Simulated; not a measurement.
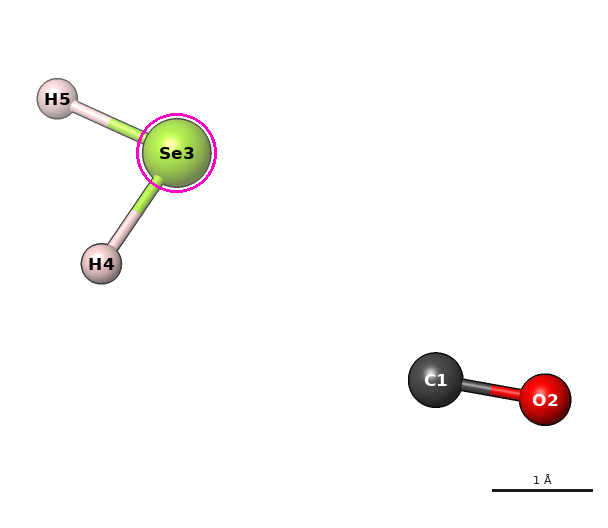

Figure made from data computed with an electronic-structure code.

Orthographic view. Distant atoms are faded towards the background colour. Geometry: a pair of rigid molecules at a changed separation.

Q: Which atoms are bonded to the circled atom?

A: The circled atom is Se3; it is bonded to H4, H5.

Q: Which two atoms are farthest apart in space?

A: O2 and H5, 6.29 Å.

Q: Which atom is farthest from the viewer?

A: H5, 1.3 Å behind the mean position.

Time and hardware: the PBE-D4/def2-TZVPPD run behind this (5 atoms in its input) took 1.6 s on 2 threads of Arm Neoverse V1. The host was shared with other jobs. The program was a development build.
